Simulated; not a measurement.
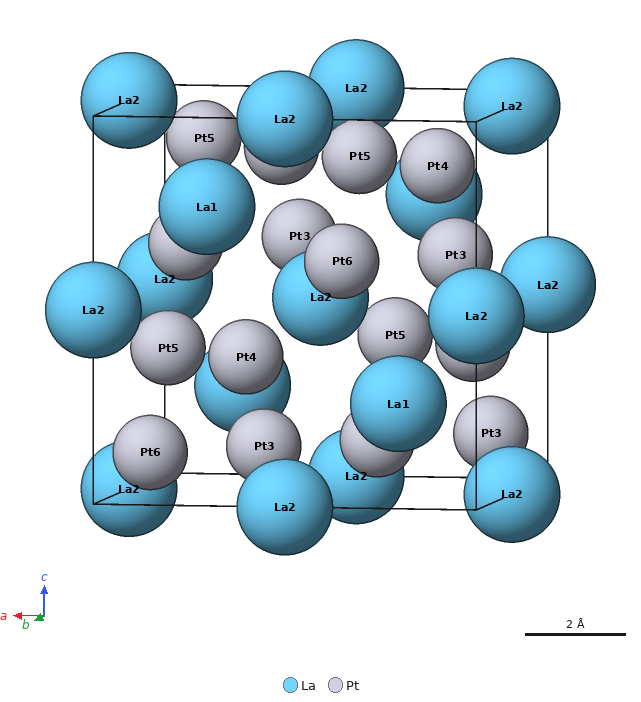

Figure 1. The structure (spheres-only view of the cell 4 times as large as that of the calculation, set on its symmetry axes, seen at an oblique angle; atoms are numbered from 1 in the order of the input). An atom can appear more than once, as a periodic image.

# LaPt2: single-point calculation

- system: LaPt2 (Fd-3m, 6 atoms in the cell)
- method: DFT PBEsol, scalar-relativistic, plane waves, PAW, no spin polarisation

The structure was built on a prototype by a generator; it need not be a known phase. Figures and captions count atoms from 1; the log counts them from 0 in places.

### The program's output
```
Engine: dft, aarch64-unknown-linux-gnu
Pseudopotentials: kind: paw
Pseudopotential: La, paw, valence charge 11, recommended cutoff 420 eV (normal), La.paw
Pseudopotential: Pt, paw, valence charge 18, recommended cutoff 420 eV (normal), Pt.paw
Functional definition: PBEsol
  exchange = pbesol_x
  correlation = pbesol_c
Crystal: 6 atoms, lattice volume = 118.630 Å³
Basis set: ecut = 420 eV, 2277 PW (Γ), exchange–correlation on 80×80×80 points (8 copies of the dense FFT grid, shifted against one another)
Bands: 57, of which v1, the nominal top of the filled ones, is band 47 counted from 1 (46 counted from 0)
Symmetry: 48 space group operations
Space group: Fd-3m (ITA 227), of the structure as read, at distance tolerance 4.9e-5 Å
k-points: 8 of 64
Non-local potential: La, projectors of the file, l = 0: 3, l = 1: 2, l = 2: 2, l = 3: 3
Non-local potential: Pt, projectors of the file, l = 0: 3, l = 1: 2, l = 2: 2, l = 3: 1
PAW form: soft (Blöchl's): semilocal exchange-correlation on the pseudo side does not see the compensation charge
PAW frozen core: La, regenerated for the run's functional, and the local potential with it (the file was generated under x = pbe(κ = 0.804, μ = 0.2195149727645171), c = pbe(β = 0.06672455060314922))
PAW frozen core: Pt, regenerated for the run's functional, and the local potential with it (the file was generated under x = pbe(κ = 0.804, μ = 0.2195149727645171), c = pbe(β = 0.06672455060314922))
PAW one-centre angular grid: La, 590 points (default); XC on 64 Gauss nodes
PAW one-centre angular grid: Pt, 590 points (default); XC on 64 Gauss nodes
Initial density: superposition of atomic densities (neutral atoms: chi_scale 0, normalization atom), corrected by the library's trained network
Initial wavefunctions: pseudopotential atomic-orbital guess
Functional: x = pbesol(κ = 0.804, μ = 0.12345679012345678), c = pbesol(β = 0.046)
SCF iter   1: F=—  HF=-61864.205719 eV  |F-HF|=—  |Δ(HF+E_count)|=         —  Δρ=8.69e-3  dr2=1.40e-1  ethr=1.77e-3  ⟨swp⟩=6.8  Hψ=1847  notcnv=0
preconditioner: auto → Kerker (q_TF=auto, 2.625 Å⁻¹)  [metal: Δε(μ)=0.040 eV  Ē_g=7.662 eV  σ=0.100 eV  W_gap=0.22  n_scr=26 (ndim 8)  ℏωp=26.0 eV  f_vac=0.000  D(μ)=5.64/eV (n_scr^D=58)]
SCF iter   2: F=—  HF=-61864.180994 eV  |F-HF|=—  |Δ(HF+E_count)|=   2.47e-2  Δρ=1.99e-3  dr2=2.92e-3  ethr=1.49e-4  ⟨swp⟩=2.0  Hψ=844  notcnv=0  defer=3
SCF iter   3: F=—  HF=-61864.180932 eV  |F-HF|=—  |Δ(HF+E_count)|=   6.19e-5  Δρ=1.14e-3  dr2=9.03e-4  ethr=3.11e-6  ⟨swp⟩=2.1  Hψ=783  notcnv=0  defer=3
SCF iter   4: F=—  HF=-61864.180925 eV  |F-HF|=—  |Δ(HF+E_count)|=   7.11e-6  Δρ=1.77e-4  dr2=2.15e-5  ethr=9.61e-7  ⟨swp⟩=2.0  Hψ=719  notcnv=0  defer=3
SCF iter   5: F=—  HF=-61864.180930 eV  |F-HF|=—  |Δ(HF+E_count)|=   4.63e-6  Δρ=6.96e-5  dr2=9.52e-6  ethr=2.29e-8  ⟨swp⟩=2.0  Hψ=818  notcnv=0  defer=2
SCF iter   6: F=—  HF=-61864.180929 eV  |F-HF|=—  |Δ(HF+E_count)|=   1.03e-6  Δρ=1.70e-5  dr2=3.33e-7  ethr=1.01e-8  ⟨swp⟩=2.0  Hψ=584  notcnv=0  defer=1
SCF iter   7: F=-61864.180929 eV  HF=-61864.180929 eV  |F-HF|=2.84e-8  |Δ(HF+E_count)|=   3.87e-8  Δρ=5.16e-6  dr2=3.39e-8  ethr=1.06e-10  ⟨swp⟩=10.9  Hψ=2021  notcnv=0
SCF 1 converged in 7 iterations: F = -61864.180929 eV  dr2 = 3.39e-8
  greatest PAW one-centre occupation: 1.000 electrons in one spin orbital (limit 2), on the Pt atom at site 4 (counted from 0), in its partial waves of l = 0
SCF converged after 7 iterations
Free energy (F): -61864.180929 eV
Harris-Foulkes:  -61864.180929 eV  (|F-HF|=2.84e-8)
Internal energy: -61864.147945 eV  (E = F + TS)
E sigma→0 (E₀):  -61864.164437 eV
Entropy (-TS):   -0.032983 eV (-5.497 meV/atom)
Fermi energy:    19.041698 eV
--- Per-component energies (eV) ---
  E_band       = -761.435718
  E_kinetic    = 2940.657033
  E_local      = -8794.270503  (includes V_loc(G=0)·N_el)
  E_nonlocal   = 1003.961364
  E_hartree    = 3447.636531
  E_xc         = -1322.240604
  E_vxc        = -1509.617927  (∫ρ·V_xc dr)
  E_paw        = -47924.041214  (= ΣΔE_a)
  E_vpaw       = -1297.420059  (= ΣTr[D̂ρ^β])
  E_aug_tail   = 0.000712  (compensation charges beyond the density's cutoff)
  E_ewald      = -11217.338209
  E_core_change = 1.486944  (= ΣΔE_core)
  E_smearing   = -0.032983  (= −TS)
  E_closure    = 0.000000  (closes the sum)
  Σ components = -61864.180929   (vs F -61864.180929, Δ=0.00e0)
--- Forces (eV/Å), atoms counted from 1 ---
  atom   1  La     0.00000000     0.00000000     0.00000000
  atom   2  La     0.00000000    -0.00000000     0.00000000
  atom   3  Pt     0.00000000    -0.00000000     0.00000000
  atom   4  Pt     0.00000000    -0.00000000     0.00000000
  atom   5  Pt     0.00000000    -0.00000000    -0.00000000
  atom   6  Pt     0.00000000    -0.00000000    -0.00000000
  max |Σ_I F_I| component: 5.78e-18 eV/Å
--- Stress (GPa, compression-positive) ---
       -3.410382      -0.000000      -0.000000
        0.000000      -3.410382       0.000000
        0.000000      -0.000000      -3.410382
  P = ⅓ Tr σ = -3.4104 GPa (-34.104 kbar)
--- Band table (eV; the first three rows and the last of 8) ---
  k-point 0: bands = ["-79.6784", "-79.6543", "-79.6543", "-79.6543", "-34.1800", "-33.9368", "-33.9368", "-33.9368", "-33.8494", "-33.8494", "-33.7110", "-33.7110", "-33.7110", "-33.7055", "-33.7055", "-33.7055", "-13.7577", "-13.3369", "2.0972", "2.0972", "2.0972", "2.9866", "2.9866", "2.9866", "10.4082", "12.8853", "12.8853", "12.8853", "13.0729", "14.0668", "14.0668", "14.9316", "14.9316", "14.9316", "16.7271", "16.7271", "16.7271", "16.8792", "16.8792", "16.8792", "16.9807", "16.9807", "17.5034", "17.5034", "19.0553", "19.0553", "19.0553", "19.1429", "19.1429", "19.1429", "19.1442", "20.7628", "20.7903", "20.7903", "20.7903", "20.8478", "20.8478"]
  k-point 1: bands = ["-79.6759", "-79.6569", "-79.6543", "-79.6543", "-34.1438", "-33.9294", "-33.9219", "-33.9219", "-33.8386", "-33.8386", "-33.7566", "-33.7338", "-33.7338", "-33.7091", "-33.7091", "-33.7055", "-13.7126", "-13.3828", "2.0616", "2.0616", "2.0923", "2.9518", "3.0381", "3.0381", "10.9990", "13.1198", "13.1533", "13.1533", "13.6267", "14.2716", "14.2716", "14.5321", "14.8060", "14.8060", "16.1770", "16.2768", "16.2768", "16.4897", "16.4897", "16.8058", "16.9154", "16.9154", "17.0083", "17.4589", "17.4589", "18.6846", "18.9293", "18.9293", "19.1426", "19.8094", "19.8094", "20.6803", "20.6803", "20.7826", "20.9297", "20.9955", "21.0849"]
  k-point 2: bands = ["-79.6724", "-79.6604", "-79.6543", "-79.6543", "-34.1012", "-33.9078", "-33.9078", "-33.9071", "-33.8237", "-33.7965", "-33.7965", "-33.7904", "-33.7904", "-33.7092", "-33.7092", "-33.7055", "-13.6502", "-13.4460", "2.0078", "2.0306", "2.0306", "3.0267", "3.0844", "3.0844", "11.7042", "13.4169", "13.4169", "13.7205", "14.1149", "14.4005", "14.7627", "14.7627", "15.0656", "15.1905", "15.1905", "15.2176", "15.2176", "15.2681", "15.9143", "15.9143", "16.7362", "16.8242", "16.8242", "17.2676", "17.2676", "19.0541", "19.0541", "19.1423", "19.2756", "20.5563", "20.5563", "20.6365", "20.6365", "20.7069", "20.8009", "21.0901", "21.1061"]
  k-point 7: bands = ["-79.6664", "-79.6664", "-79.6543", "-79.6543", "-34.0128", "-34.0128", "-33.8693", "-33.8693", "-33.8194", "-33.8194", "-33.7982", "-33.7982", "-33.7382", "-33.7382", "-33.7358", "-33.7358", "-13.5483", "-13.5483", "1.8725", "1.8725", "2.5436", "2.5436", "3.2258", "3.2258", "12.7497", "12.7497", "14.0083", "14.0083", "14.3337", "14.3337", "14.4293", "14.4293", "15.1396", "15.1396", "15.1413", "15.1413", "15.5559", "15.5559", "15.6490", "15.6490", "16.5506", "16.5506", "16.6841", "16.6841", "17.5057", "17.5057", "19.0415", "19.0415", "20.2023", "20.2023", "20.4412", "20.4412", "20.8995", "20.8995", "20.9718", "20.9718", "21.2001"]
```

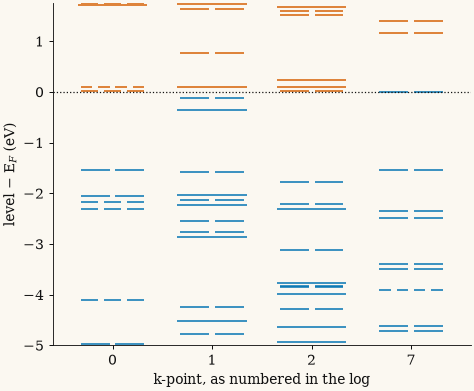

Figure 2. Kohn–Sham levels near the Fermi level (dotted) at the few k-points that the log prints; levels within 0.02 eV of each other stand side by side. The system is metallic on the full mesh.

This output came from the following input.

### The input
```yaml
crystal:
  lattice:
    - [0.0, 3.89991183, 3.89991183]
    - [3.89991183, 0.0, 3.89991183]
    - [3.89991183, 3.89991183, 0.0]
  atoms:
    - { symbol: La, position: [0.75, 0.75, 0.75] }
    - { symbol: La, position: [0.5, 0.5, 0.5] }
    - { symbol: Pt, position: [0.125, 0.125, 0.125] }
    - { symbol: Pt, position: [0.625, 0.125, 0.125] }
    - { symbol: Pt, position: [0.125, 0.625, 0.125] }
    - { symbol: Pt, position: [0.125, 0.125, 0.625] }
basis:
  ecutwfc: 420
kpoints:
  mp_grid: { grid: [4, 4, 4] }
hamiltonian:
  xc: pbesol
scf:
  occupations: { method: gaussian, width: 0.1 }
output:
  forces: true
  stress: true
  eigenvalues: true
```

Command:
```bash
dft run input.yaml --threads 8 --pin off --max-ram 14336MiB --backend cpu --events-out ev --progress --plain --runs-dir out
```

### Summary

| quantity | value |
| --- | --- |
| outcome | converged |
| space group (tolerance 0.01 Å) | Fd-3m (227) |
| electrons treated | 94 |
| free energy | −61864.1809 eV |
| Fermi energy | 19.042 eV |
| gap on the k-point mesh | none (metallic) |
| pressure | −3.41 GPa |
| largest force (length of the vector) | under 0.001 eV/Å |
| hardware | 8 threads of Arm Neoverse V1, 24 GiB of memory available, shared host |
| wall time | 0.98 s (CPU time 4.9 s) |
| peak memory | 0.55 GiB |

Spin–orbit coupling is left out, which matters for Pt.
